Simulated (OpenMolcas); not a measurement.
**Sn2H6 (SMILES [SnH3][SnH3]): an attempt with OpenMolcas**

Wanted: the excited states of Sn2H6.

Program for the calculation: OpenMolcas 26.06.

## Step 1: The molecule

Sn2H6: 8 atoms, total charge 0, spin state singlet. As SMILES, `[SnH3][SnH3]`. Geometry: a GFN2-xTB relaxation, a rough one for these elements and not checked as a minimum.

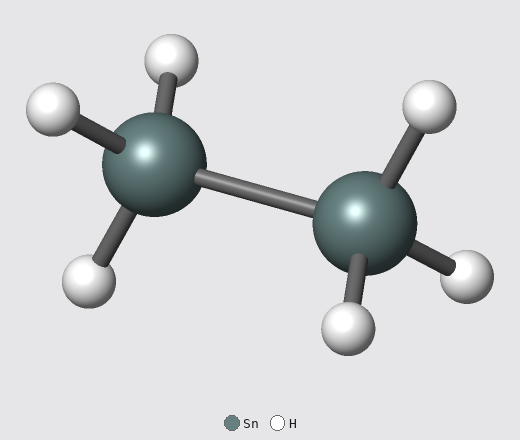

Viewed from a chosen angle; tin teal, hydrogen white.

## Step 2: The run

Input file step16.input:

```
* H6Sn2 CASPT2
>>> EXPORT MOLCAS_PRINT=2

&GATEWAY
 COORD
 8
 angstrom
 Sn      -0.737880       0.490030      -1.027510
 Sn       0.739680      -0.489330       1.026520
 H       -0.580040      -0.406290      -2.419590
 H       -2.366780       0.523730      -0.691230
 H       -0.322140       2.049270      -1.433300
 H        0.559390       0.391310       2.426680
 H        2.370560      -0.504310       0.697820
 H        0.337210      -2.054400       1.420610
 BASIS = STO-3G
 GROUP = NoSym

&SEWARD

&RASSCF
 FILEORB = $CurrDir/step2.RasOrb
 SPIN = 1
 NACTEL = 4 0 0
 INACTIVE = 51
 RAS2 = 4
 CIROOT = 23 23 1
 ORBLISTING = Nothing

&CASPT2
 MULTISTATE = all
```

Run with:

```
$ export MOLCAS_MEM=1860
$ pymolcas step16.input > step16.log
```

What it wrote:

```text
--- Start Module: gateway ---

                                              &GATEWAY

                       available to each process: 1.9 GB of memory, 1 thread

++    Symmetry information:
      ---------------------

                    Character Table for C1

                             E
                    a        1  x, y, xy, Rz, z, xz, Ry, yz, Rx, I
--

++    Basis set information:
      ----------------------

      Basis set label: SN.STO-3G.........

      Electronic valence basis set:
      ------------------
      Associated Effective Charge  50.000000 au
      Associated Actual Charge     50.000000 au
      Nuclear Model: Point charge

      Shell  nPrim  nBasis  Cartesian Spherical Contaminant
         s      15       5        X
         p      12       4        X
         d       6       2                 X

      Basis set label: H.STO-3G.........

      Electronic valence basis set:
      ------------------
      Associated Effective Charge   1.000000 au
      Associated Actual Charge      1.000000 au
      Nuclear Model: Point charge

      Shell  nPrim  nBasis  Cartesian Spherical Contaminant
         s       3       1        X
--

++    Molecular structure info:
      -------------------------

[... 101 lines left out ...]
      Nuclear repulsion energy =  628.28408394
[... 18 lines left out ...]
      Symmetry species                           1
                                                 a
      Frozen orbitals                            0
      Inactive orbitals                         51
      Active orbitals                            4
      RAS1 orbitals                              0
      RAS2 orbitals                              4
      RAS3 orbitals                              0
      Secondary orbitals                         5
      Deleted orbitals                           0
      Number of basis functions                 60
--

++    CI expansion specifications:
      ----------------------------

      Number of CSFs                            20
      Number of spin combinations               21
      Number of determinants                    36
      Number of root(s) required                23
      Root chosen for geometry opt.             23
      CI roots used                              1     2     3     4     5     6     7     8     9    10
                                                11    12    13    14    15    16    17    18    19    20
                                                21    22    23
      weights                                0.043 0.043 0.043 0.043 0.043 0.043 0.043 0.043 0.043 0.043
                                             0.043 0.043 0.043 0.043 0.043 0.043 0.043 0.043 0.043 0.043
                                             0.043 0.043 0.043
      highest root included in the CI           23
      max. size of the explicit Hamiltonian     20
--
 ************ ERROR ***********
  You can't ask for more roots
  than there are configurations
 ******************************

--- Stop Module: rasscf /rc=_RC_INPUT_ERROR_ ---

.####################.
.# User input error #.
.####################.

    Timing: Wall=2.59 User=2.06 System=0.46
```

Run time: 2.9 s. Hardware: 1 thread of Intel Xeon Platinum 8375C at 2.90GHz (Ice Lake), shared host; peak memory 0.39 GiB.

## Step 3: Diagnosis

The program broke off before the end.

The telling line is `You can't ask for more roots`. The cause is that more states are asked for than the space holds.
